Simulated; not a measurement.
# What NaCaF3 (built on the sites of a database entry of CsCaF3) distorts into

Aim: this structure of NaCaF3 (built on the sites of a database entry of CsCaF3) is to be tested for unstable modes, and one is followed downhill.

Program: an electronic-structure code. Level of theory: DFT PBE+D3(BJ), scalar-relativistic, plane waves, PAW. Results are calculated unless marked as measured.

The structure was built from a prototype and need not be the compound's stable phase.

### Step 1. Starting point

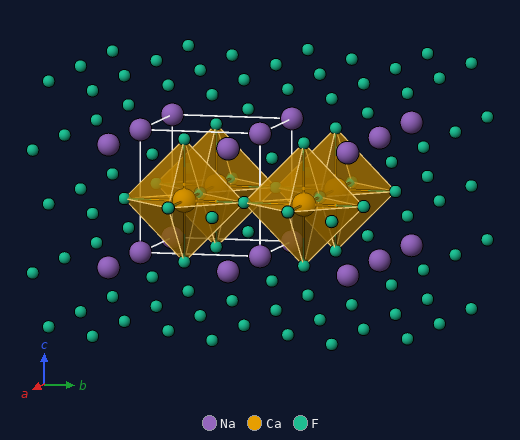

Start, viewed slightly off an axis; sodium purple, calcium orange, fluorine teal. 2×2×1 cells are drawn. Some periodic images of atoms are drawn too.

As a file:

```cif
data_structure
_symmetry_space_group_name_H-M 'Pm-3m'
_symmetry_Int_Tables_number 221
_cell_length_a 4.3978
_cell_length_b 4.3978
_cell_length_c 4.3978
_cell_angle_alpha 90.000
_cell_angle_beta 90.000
_cell_angle_gamma 90.000
_cell_volume 85.06
loop_
_atom_site_label
_atom_site_type_symbol
_atom_site_symmetry_multiplicity
_atom_site_Wyckoff_symbol
_atom_site_fract_x
_atom_site_fract_y
_atom_site_fract_z
_atom_site_occupancy
Na1 Na 1 a 0.00000 0.00000 0.00000 1
Ca1 Ca 1 b 0.50000 0.50000 0.50000 1
F1 F 3 c 0.00000 0.50000 0.50000 1
```

### Step 2. Phonons on a q mesh

The cell comes from relaxations at this level that are not shown. Stability and thermal properties need the whole zone. Linear response on a 2×2×2 q mesh gives force constants as far as a supercell of that size would, and the tensors from the zone-centre run are typed in so that the long-range dipole term is interpolated apart.

Contents of input.yaml:

```yaml
crystal:
  lattice:
    - [4.3977833632, 0.0, 0.0]
    - [0.0, 4.3977833632, 0.0]
    - [0.0, 0.0, 4.3977833632]
  atoms:
    - { symbol: Na, position: [0.0, 0.0, 0.0] }
    - { symbol: Ca, position: [0.5, 0.5, 0.5] }
    - { symbol: F, position: [0.0, 0.5, 0.5] }
    - { symbol: F, position: [0.5, 0.0, 0.5] }
    - { symbol: F, position: [0.5, 0.5, 0.0] }
kpoints:
  mp_grid: { grid: [6, 6, 6] }
hamiltonian:
  xc: pbe
  dispersion: d3bj
scf:
  occupations: { method: fixed }
output:
  eigenvalues: true
phonons:
  method: dfpt
  qmesh: [2, 2, 2]
  temperatures: { t_max: 1000, t_step: 50 }
  qpath:
    path:
      - [[0.0, 0.0, 0.0], [0.0, 0.5, 0.0], [0.5, 0.5, 0.0], [0.0, 0.0, 0.0], [0.5, 0.5, 0.5], [0.0, 0.5, 0.0]]
      - [[0.5, 0.5, 0.5], [0.5, 0.5, 0.0]]
    npoints: 10
  non_analytic_term:
    high_frequency_dielectric_tensor: [[1.9558, 0.0, 0.0], [0.0, 1.9558, 0.0], [0.0, 0.0, 1.9558]]
    born_effective_charges:
      - { species: Na, tensor: [[1.1707, 0.0, 0.0], [0.0, 1.1707, 0.0], [0.0, 0.0, 1.1707]] }
      - { species: Ca, tensor: [[2.2737, 0.0, 0.0], [0.0, 2.2737, 0.0], [0.0, 0.0, 2.2737]] }
      - { species: F, tensor: [[-1.7077, 0.0, 0.0], [0.0, -0.8683, 0.0], [0.0, 0.0, -0.8683]] }
      - { species: F, tensor: [[-0.8683, 0.0, 0.0], [0.0, -1.7077, 0.0], [0.0, 0.0, -0.8683]] }
      - { species: F, tensor: [[-0.8683, 0.0, 0.0], [0.0, -0.8683, 0.0], [0.0, 0.0, -1.7077]] }
    source: "zone-centre run at this cell"
```

Command:

```
> dft run input.yaml --threads 4 --pin off --max-ram 7168MiB --backend cpu --events-out ev --progress --plain --runs-dir out
```

Numbers of over 12 decimals in the logs are rounded to 6 here.

The program printed:

```text
Engine: dft, aarch64-unknown-linux-gnu
Pseudopotentials: kind: paw
Pseudopotential: Na, paw, valence charge 9, recommended cutoff 420 eV (normal), Na.paw
Pseudopotential: Ca, paw, valence charge 10, recommended cutoff 420 eV (normal), Ca.paw
Pseudopotential: F, paw, valence charge 7, recommended cutoff 420 eV (normal), F.paw
Functional definition: PBE
  parameter kappa = 0.804
  parameter beta = 0.066725
  exchange = pbe_x(kappa = kappa, mu = beta*pi^2/3)
  correlation = pbe_c(beta = beta)
Crystal: 5 atoms, lattice volume = 85.055 Å³
Basis set: ecut = 420 eV, 1743 PW (Γ), exchange–correlation on 60×60×60 points (8 copies of the dense FFT grid, shifted against one another)
Bands: 25, of which v1, the nominal top of the filled ones, is band 20 counted from 1 (19 counted from 0)
Symmetry: 48 space group operations
k-points: 20 of 216
Non-local potential: Na, projectors of the file, l = 0: 3, l = 1: 2, l = 2: 1
Non-local potential: Ca, projectors of the file, l = 0: 3, l = 1: 2, l = 2: 2
Non-local potential: F, projectors of the file, l = 0: 2, l = 1: 2, l = 2: 1
PAW form: soft (Blöchl's): semilocal exchange-correlation on the pseudo side does not see the compensation charge
PAW one-centre angular grid: Na, 110 points (default); XC on 64 Gauss nodes
PAW one-centre angular grid: Ca, 110 points (default); XC on 64 Gauss nodes
PAW one-centre angular grid: F, 110 points (default); XC on 64 Gauss nodes
Initial density: superposition of atomic densities (neutral atoms: chi_scale 0, normalization atom), corrected by the library's trained network
Initial wavefunctions: pseudopotential atomic-orbital guess
Functional: x = pbe(κ = 0.804, μ = 0.219515), c = pbe(β = 0.066725)
SCF iter   1: F=—  HF=-5736.962914 eV  |F-HF|=—  |Δ(HF+E_count)|=         —  Δρ=6.18e-4  dr2=2.08e-4  ethr=1.77e-3  ⟨swp⟩=4.8  Hψ=2198  notcnv=0  defer=47
preconditioner: auto → Resta (q_TF=auto, 2.406 Å⁻¹)  ε∞=2.6  [insulator: Δε(μ)=5.061 eV  Ē_g=19.089 eV  n_scr=18 (ndim 8)  ℏωp=24.2 eV  f_vac=0.245  ε∞_Penn≈2.6]
SCF iter   2: F=—  HF=-5736.963163 eV  |F-HF|=—  |Δ(HF+E_count)|=   2.49e-4  Δρ=3.15e-4  dr2=6.87e-5  ethr=5.19e-7  ⟨swp⟩=2.4  Hψ=1116  notcnv=0  defer=59
SCF iter   3: F=—  HF=-5736.963336 eV  |F-HF|=—  |Δ(HF+E_count)|=   1.72e-4  Δρ=2.14e-4  dr2=3.06e-5  ethr=1.72e-7  ⟨swp⟩=2.0  Hψ=888  notcnv=0  defer=53
SCF iter   4: F=—  HF=-5736.963345 eV  |F-HF|=—  |Δ(HF+E_count)|=   9.46e-6  Δρ=3.97e-5  dr2=1.69e-6  ethr=7.65e-8  ⟨swp⟩=2.0  Hψ=690  notcnv=0  defer=31
SCF iter   5: F=—  HF=-5736.963345 eV  |F-HF|=—  |Δ(HF+E_count)|=   1.08e-8  Δρ=1.29e-5  dr2=1.22e-7  ethr=4.22e-9  ⟨swp⟩=2.4  Hψ=733  notcnv=0  defer=20
SCF iter   6: F=—  HF=-5736.963345 eV  |F-HF|=—  |Δ(HF+E_count)|=   3.31e-7  Δρ=2.69e-6  dr2=1.02e-8  ethr=3.05e-10  ⟨swp⟩=2.1  Hψ=676  notcnv=0  defer=20
SCF iter   7: F=—  HF=-5736.963345 eV  |F-HF|=—  |Δ(HF+E_count)|=   7.50e-9  Δρ=4.99e-7  dr2=2.06e-10  ethr=2.56e-11  ⟨swp⟩=2.6  Hψ=879  notcnv=0  defer=20
SCF iter   8: F=-5736.963345 eV  HF=-5736.963345 eV  |F-HF|=9.09e-13  |Δ(HF+E_count)|=  3.50e-10  Δρ=1.06e-7  dr2=6.22e-12  ethr=1.00e-12  ⟨swp⟩=9.9  Hψ=3447  notcnv=0
SCF 1 converged in 8 iterations: F = -5736.963345 eV  dr2 = 6.22e-12
  greatest PAW one-centre occupation: 0.999 electrons in one spin orbital (limit 2), on the Na atom at site 0 (counted from 0), in its partial waves of l = 0
NSCF: frozen V_eff on 20 k-points
NSCF: frozen V_eff on 64 k-points
DFPT response loops at q = (0, 0, 0) (fractional): preconditioner auto → none (the input reference at scf.mixing.eps_inf says where Resta's filter doesn't serve); β = 0.50; Broyden in place of MSR1
NSCF: frozen V_eff on 128 k-points
DFPT response loops at q = (0, 0, -0.5) (fractional): mixed as the last ones told, above
NSCF: frozen V_eff on 128 k-points
DFPT response loops at q = (0, -0.5, -0.5) (fractional): mixed as the last ones told, above
NSCF: frozen V_eff on 128 k-points
DFPT response loops at q = (-0.5, -0.5, -0.5) (fractional): mixed as the last ones told, above
SCF converged after 8 iterations
Free energy (F): -5736.963345 eV
Harris-Foulkes:  -5736.963345 eV  (|F-HF|=9.09e-13)
Internal energy: -5736.963345 eV  (E = F + TS)
E sigma→0 (E₀):  -5736.963345 eV
Fermi energy:    0.415841 eV
--- Per-component energies (eV) ---
  E_band       = -506.116180
  E_kinetic    = 1022.220221
  E_local      = -4004.976809  (includes V_loc(G=0)·N_el)
  E_nonlocal   = 398.549848
  E_hartree    = 1456.337905
  E_xc         = -418.493072
  E_vxc        = -531.754181  (∫ρ·V_xc dr)
  E_paw        = -1723.245064  (= ΣΔE_a)
  E_vpaw       = -302.837096  (= ΣTr[D̂ρ^β])
  E_aug_tail   = 0.005964  (compensation charges beyond the density's cutoff)
  E_ewald      = -2466.737043
  E_disp       = -0.625295  (pairwise vdW)
  E_smearing   = -0.000000  (= −TS)
  E_closure    = 0.000000  (closes the sum)
  Σ components = -5736.963345   (vs F -5736.963345, Δ=0.00e0)
--- Band table (eV; the first three rows and the last of 20) ---
  k-point 0: bands = [... 16 lower, 0.0104, 0.2549, 0.2549, 0.2549, 5.4838, 9.8434, 9.8434, 9.8434, ... 1 higher]
  k-point 1: bands = [... 16 lower, -0.0185, -0.0162, 0.2359, 0.2359, 5.8187, 9.8764, 9.9494, 9.9494, ... 1 higher]
  k-point 2: bands = [... 16 lower, -0.1566, -0.0698, 0.2123, 0.2123, 6.6790, 9.5100, 9.9447, 10.1485, ... 1 higher]
  k-point 19: bands = [... 16 lower, -0.9526, 0.4158, 0.4158, 0.4158, 8.8297, 10.3561, 10.3561, 10.3561, ... 1 higher]
--- Phonons (Γ-DFPT): 4 representative perturbations + reference (Σ response iterations 15) ---
  ASR residual: 3.758e-3 → 0.000e0 eV/Å²; symmetrization residual: 5.403e-6 eV/Å²
  pairwise dispersion correction: d3bj (s6 = 1.0, s8 = 0.7875, a1 = 0.4289, a2_bohr = 4.4407), with the weights of each atom's references fixed at the reference crystal's, and the forces and stress that the weights' published response gives there kept as a pressure on the atom's counted neighbours (hamiltonian.dispersion)
  ASR residual per site (eV/Å²): 1.36e-3 1.91e-3 3.76e-3 3.76e-3 3.76e-3
  Γ frequencies (cm⁻¹): -124.58 -124.58 -124.58 -67.91 -67.91 -67.91 0.00 0.00 0.00 182.66 182.66 182.66 448.30 448.30 448.30
--- Phonons (arbitrary-q DFPT): 4 irreducible q on the 2×2×2 mesh ---
  q = [0.0000, 0.0000, 0.0000] (star 1, of the zone-centre solve; hermiticity 1.02e-6, symmetrization 3.58e-13): -124.58 -124.58 -124.58 -67.91 -67.91 -67.91 -0.00 -0.00 -0.00 182.66 182.66 182.66 448.30 448.30 448.30
  q = [0.0000, 0.0000, -0.5000] (star 3, 9 solved perturbations in 504 linear systems a pass and spin channel, the states on 64 of 216 k-point pairs; hermiticity 3.75e-7, symmetrization 3.26e-13): -111.88 -111.88 -65.58 -65.58 -35.03 103.31 103.31 113.70 137.45 144.92 144.92 350.63 447.70 447.70 472.00
  q = [0.0000, -0.5000, -0.5000] (star 3, 9 solved perturbations in 504 linear systems a pass and spin channel, the states on 64 of 216 k-point pairs; hermiticity 7.85e-7, symmetrization 1.69e-13): -136.87 -123.50 -123.50 -75.48 55.29 55.29 125.92 137.52 137.52 193.24 332.59 332.59 404.66 447.13 489.00
  q = [-0.5000, -0.5000, -0.5000] (star 1, 4 solved perturbations in 184 linear systems a pass and spin channel, the states on 64 of 216 k-point pairs; hermiticity 3.14e-7, symmetrization 1.67e-12): -137.52 -137.52 -137.52 -115.45 -115.45 -115.45 210.88 210.88 210.88 309.88 309.88 309.88 404.41 404.41 505.36
  sum rule: each row above includes the acoustic sum rule's correction from the zone centre's row sums; it moved no ω² by more than (7.33 cm⁻¹)²
  mesh force constants: q→R imaginary residual 6.29e-18; ASR residual 3.758e-3 → 0.000e0 eV/Å²; symmetrization residual 2.665e-14 eV/Å²
  interpolated dispersion: 63 rows × 15 modes
  density of states and harmonic sums: on the 14×14×14 q-mesh, interpolated from the force constants of a 2×2×2 supercell (with the dipole–dipole term of supplied tensors)
  largest difference from the sums on the solved wave vectors: F 1.29e-2 eV, S 1.22e-5 and C_V 1.60e-5 eV/K
  zero-point energy: 0.159678 eV/cell   skipped modes (ω ≤ 0): 632, of them read as no rigid motion or as one in doubt: 629 (5.240e0 modes/cell left out, lowest -137.52 cm⁻¹)   left out of the sums: 3.49e-1 of the cell's modes: C_V's classical limit lies that fraction below 3 k_B per atom; for a crystal, a wire or a layer, F and S can be off by more, and a phonons.interpolated_qmesh denser along its periods is the remedy for the sampling
```

Elapsed: 4.1 min, on 4 threads of Arm Neoverse N1, shared host; peak memory 0.67 GiB.

In the SCF lines HF is the Harris–Foulkes energy and dr2 the Hartree energy of the density residual, in eV; the loop may stop once dr2 is under the threshold and the program's other checks hold. Hψ counts applications of the Hamiltonian.

This step gave:

| Property | Result |
| --- | --- |
| gap on the k-mesh | 5.068 eV |
| volume per atom | 17.01 Å³ |
| sum-rule residual before enforcement | 0.003758 eV/Å² |
| lowest frequency on the path | -137.5 cm⁻¹ |
| point group | m-3m |
| highest frequency on the path or at a solved wavevector | 538.3 cm⁻¹ |
| highest optical mode at the zone centre (no LO-TO term) | 448.3 cm⁻¹ |
| lowest optical zone-centre mode | -124.6 cm⁻¹ |
| lowest mode on the q mesh (acoustic modes at Γ apart) | -137.5 cm⁻¹ |

Frequencies (cm⁻¹) solved at each irreducible wavevector; negative means imaginary. Frequencies by wavevector, by row:

```csv
q in reciprocal lattice units,star,mode 1,mode 2,mode 3,mode 4,mode 13,mode 14,mode 15
0 0 0,1,-124.6,-124.6,-124.6,-67.9,448.3,448.3,448.3
0 0 -0.5,3,-111.9,-111.9,-65.6,-65.6,447.7,447.7,472
0 -0.5 -0.5,3,-136.9,-123.5,-123.5,-75.5,404.7,447.1,489
-0.5 -0.5 -0.5,1,-137.5,-137.5,-137.5,-115.5,404.4,404.4,505.4
```

Interpolated from a 2×2×2 q mesh, rough between the solved points, with the LO-TO term (at Γ the limit along the path; where Γ stands inside the path, tables give the limit on arrival). Phonon branches along the path, in cm⁻¹:

```
    point  branch 1  branch 2  branch 3  branch 4  branch 12  branch 13  branch 14  branch 15
        Γ      -125      -125       -68       -68        212        448        448        538
        X      -112      -112       -66       -66        351        448        448        472
        M      -137      -124      -124       -76        333        405        447        489
        Γ      -125      -125       -68       -68        212        448        448        538
        R      -138      -138      -138      -115        310        404        404        505
        X      -112      -112       -66       -66        351        448        448        472
jump to R      -138      -138      -138      -115        310        404        404        505
        M      -137      -124      -124       -76        333        405        447        489
```

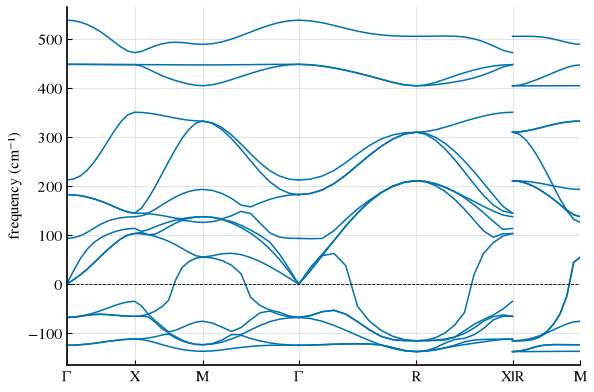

Phonon branches along the path.

Symmetry leaves 4 wavevectors to solve. The lowest mode among them, the acoustic zeros apart, lies at q = (-0.5, -0.5, -0.5) and is imaginary, 137.5i cm⁻¹, so the energy falls along it.

### Step 3. The mode frozen in, largest atomic shift 0 Å

The mode followed lies at q = (-0.5, -0.5, -0.5) with frequency 137.5i cm⁻¹ and is 3-fold degenerate, the softest among the wavevectors solved. At small amplitude the distorted cell has space group no. 74 by a symmetry search on the positions. The undistorted cell that holds it gives the zero of energy on the same k mesh.

System of this step: NaCaF3 (built on the sites of a database entry of CsCaF3). Symmetry: Pm-3m, No. 221, cubic system. The conventional cell has a = 4.398 Å, b = 4.398 Å, c = 4.398 Å, α = 90.00°, β = 90.00°, γ = 90.00°. Na has 12 F at 3.11 Å nearest. Nearest to Ca lie 6 F at 2.20 Å. Nearest to F lie 2 Ca at 2.20 Å. Farther neighbours and most contacts between anions are not listed.

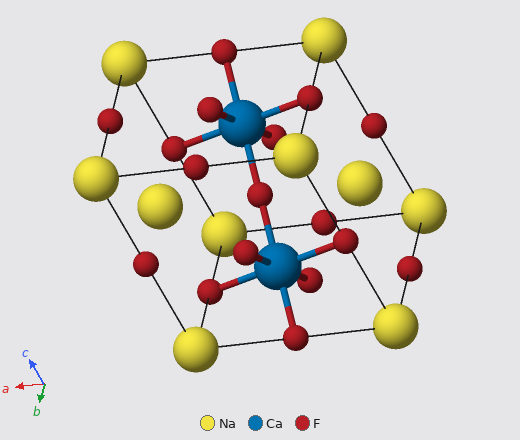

The cell of this step (sodium yellow, calcium blue, fluorine red). Some periodic images of atoms are drawn too.

Contents of input.yaml:

```yaml
crystal:
  lattice:
    - [4.3977833632, 4.3977833632, 0.0]
    - [4.3977833632, 0.0, 4.3977833632]
    - [4.3977833632, 0.0, -4.3977833632]
  atoms:
    - { symbol: Na, position: [0.0, 0.0, 0.0] }
    - { symbol: Na, position: [0.0, 0.5, 0.5] }
    - { symbol: Ca, position: [0.5, 0.25, 0.75] }
    - { symbol: Ca, position: [0.5, 0.75, 0.25] }
    - { symbol: F, position: [0.5, 0.0, 0.5] }
    - { symbol: F, position: [0.5, 0.5, 1.0] }
    - { symbol: F, position: [0.0, 0.5, 0.0] }
    - { symbol: F, position: [0.0, 0.0, 0.5] }
    - { symbol: F, position: [0.5, 0.0, 0.0] }
    - { symbol: F, position: [0.5, 0.5, 0.5] }
kpoints:
  mp_grid: { grid: [6, 6, 6] }
hamiltonian:
  xc: pbe
  dispersion: d3bj
scf:
  occupations: { method: gaussian, width: 0.02 }
output:
  forces: true
  stress: true
  eigenvalues: true
```

The program printed:

```text
[...]
Crystal: 10 atoms, lattice volume = 170.111 Å³
Basis set: ecut = 420 eV, 3383 PW (Γ), exchange–correlation on 90×90×90 points (8 copies of the dense FFT grid, shifted against one another)
Bands: 50, of which v1, the nominal top of the filled ones, is band 40 counted from 1 (39 counted from 0)
Symmetry: 96 space group operations
[...]
k-points: 16 of 216
[...]
k-point 0: bands = [... 36 lower, 0.2548, 0.4158, 0.4158, 0.4158, 5.4837, 8.8298, 9.8433, 9.8433, ... 5 higher]
  k-point 1: bands = [... 36 lower, 0.1935, 0.3706, 0.3706, 0.3876, 5.7389, 8.7193, 9.8930, 9.9146, ... 5 higher]
  k-point 2: bands = [... 36 lower, 0.1089, 0.2558, 0.2558, 0.3112, 6.4208, 8.2356, 9.9984, 10.0813, ... 5 higher]
  k-point 15: bands = [... 36 lower, 0.0589, 0.1181, 0.1577, 0.3351, 7.7286, 8.1948, 8.7232, 9.4033, ... 5 higher]
[key lines of the parts left out:]
SCF converged after 6 iterations
Free energy (F): -11473.926694 eV
Fermi energy:    2.949814 eV
P = ⅓ Tr σ = 0.0057 GPa (0.057 kbar)
```

Wall time 3.4 s (4 threads); peak memory 0.54 GiB.

This step gave:

```
pressure                         : 0.005661 GPa
energy from the undistorted cell : 0 meV/atom
```

At this level the gap is 5.07 eV on the k-mesh of the self-consistent run, which can miss the band edges.

### Step 4. The mode frozen in, largest atomic shift 0.6 Å

The atoms are moved along the unstable eigenvector, the largest shift by 0.6 Å, with the cell fixed.

Contents of input.yaml:

```yaml
crystal:
  lattice:
    - [4.3977833632, 4.3977833632, 0.0]
    - [4.3977833632, 0.0, 4.3977833632]
    - [4.3977833632, 0.0, -4.3977833632]
  atoms:
    - { symbol: Na, position: [0.0, 0.0, 0.0] }
    - { symbol: Na, position: [0.0, 0.5, 0.5] }
    - { symbol: Ca, position: [0.5, 0.25, 0.75] }
    - { symbol: Ca, position: [0.5, 0.75, 0.25] }
    - { symbol: F, position: [0.5, -0.0482361264, 0.5482361264] }
    - { symbol: F, position: [0.5, 0.5482361264, 0.9517638736] }
    - { symbol: F, position: [0.0, 0.5482361264, -0.0482361264] }
    - { symbol: F, position: [0.0, -0.0482361264, 0.5482361264] }
    - { symbol: F, position: [0.4035277471, 0.0964722529, 0.0964722529] }
    - { symbol: F, position: [0.5964722529, 0.4035277471, 0.4035277471] }
kpoints:
  mp_grid: { grid: [6, 6, 6] }
hamiltonian:
  xc: pbe
  dispersion: d3bj
scf:
  occupations: { method: gaussian, width: 0.02 }
output:
  forces: true
  stress: true
  eigenvalues: true
```

The program printed:

```text
[...]
Crystal: 10 atoms, lattice volume = 170.111 Å³
Basis set: ecut = 420 eV, 3383 PW (Γ), exchange–correlation on 90×90×90 points (8 copies of the dense FFT grid, shifted against one another)
Bands: 50, of which v1, the nominal top of the filled ones, is band 40 counted from 1 (39 counted from 0)
Symmetry: 8 space group operations
[...]
k-points: 46 of 216
[...]
k-point 0: bands = [... 36 lower, 0.1458, 0.1712, 0.1923, 0.2563, 5.7463, 9.4260, 9.5052, 9.6157, ... 5 higher]
  k-point 1: bands = [... 36 lower, 0.1031, 0.1240, 0.1978, 0.2379, 6.0041, 9.2019, 9.5025, 9.5990, ... 5 higher]
  k-point 2: bands = [... 36 lower, 0.0898, 0.0954, 0.1751, 0.1846, 6.6910, 8.5561, 9.6421, 9.6928, ... 5 higher]
  k-point 45: bands = [... 36 lower, -0.0206, 0.0240, 0.0637, 0.1456, 8.0344, 8.4623, 8.8505, 9.4912, ... 5 higher]
[key lines of the parts left out:]
SCF converged after 6 iterations
Free energy (F): -11474.621009 eV
Fermi energy:    3.008117 eV
P = ⅓ Tr σ = -2.8394 GPa (-28.394 kbar)
```

The job ended after 10 s (4 threads; peak memory 0.66 GiB; 35 s of CPU time).

This step gave:

```yaml
pressure: -2.839 GPa
gap_on_the_k_mesh: 5.476 eV
energy_from_the_undistorted_cell: -69.43 meV/atom
```

The energy, extrapolated to zero smearing, is -69.43 meV/atom against the undistorted cell.

The run ends at a pressure of -2.84 GPa, with forces up to 0.36 eV/Å.

### Step 5. Energy along the mode, all amplitudes (two of the runs are shown above)

An imaginary frequency means negative curvature, so the energy should fall and then rise again as anharmonic terms take over.

This step gave:

```
depth at the lowest point sampled  : 69.43 meV/atom
largest atomic shift at that point : 0.6 Å
```

Energy from the parent against largest atomic shift:

```csv
largest atomic shift (Å),energy from the parent (meV/atom)
0.000,0
0.040,-0.422
0.080,-1.68
0.140,-5.10
0.220,-12.3
0.320,-24.9
0.450,-45.1
0.600,-69.4
```

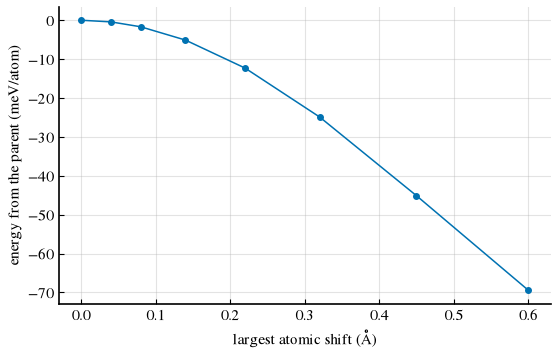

Energy from the parent, plotted against largest atomic shift.

Displacement at unit largest shift by atom:

```csv
atom,x (Å),y (Å),z (Å),size
Na1,0.000,0.000,0.000,0.000
Na2,0.000,0.000,0.000,0.000
Ca3,0.000,0.000,0.000,0.000
Ca4,0.000,0.000,0.000,0.000
F5,0.000,0.000,-0.707,0.707
F6,0.000,0.000,0.707,0.707
F7,0.000,0.000,0.707,0.707
F8,0.000,0.000,-0.707,0.707
F9,0.707,-0.707,0.000,1.000
F10,-0.707,0.707,0.000,1.000
```

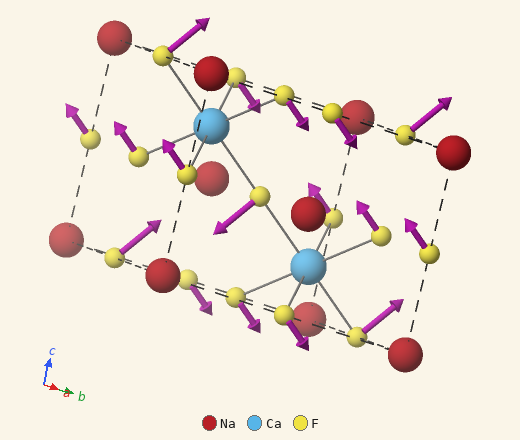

Displacement at unit largest shift as arrows, the longest 1.000 Å. Some periodic images of atoms are drawn too.

The lowest of the steps tried is the last one, at 0.6 Å, 69.4 meV/atom below the parent; the bottom of the well need not coincide with a step.

[end of part 1 of 2]

[Logs are printed without paths, hosts, clocks, repeated set-up lines and the standing remarks that a program may print on its own settings, such as how far it seeks lower states.]

[Hosts, paths, dates, database ids (printed as entryN), source tags and the programs' standing remarks are cut or masked in the printed files.]
